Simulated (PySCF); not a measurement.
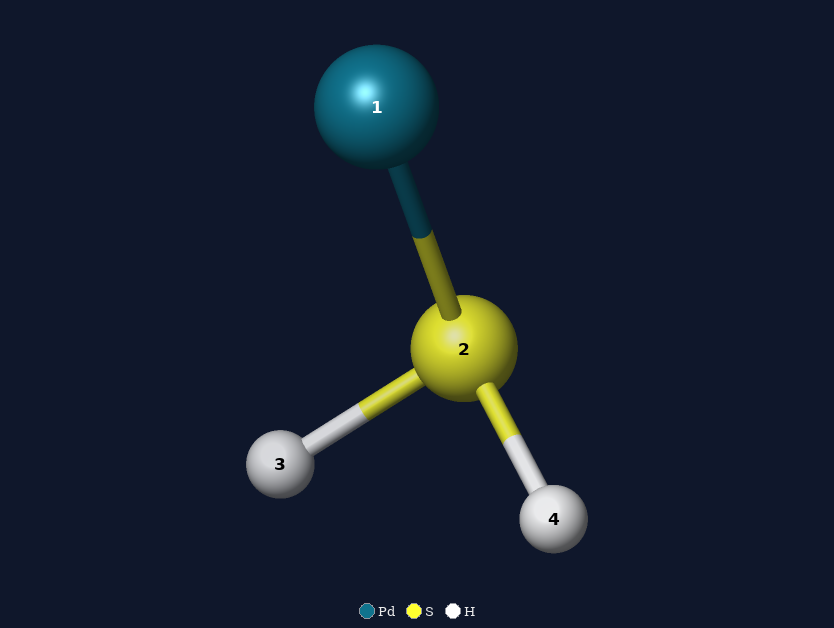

Charge 0, singlet. The computed structure is the end point of a PBE0/def2-TZVP with core potentials optimisation.

Give the bond lengths.

| bond | length (Å) |
| --- | --- |
| Pd1–S2 | 2.186 |
| S2–H3 | 1.352 |
| S2–H4 | 1.352 |

The search tried a few shapes and spins; others may lie lower.

Time and hardware: the calculation behind this (4 atoms in its input) took 54 s (wall time) on 4 threads (processor not recorded).
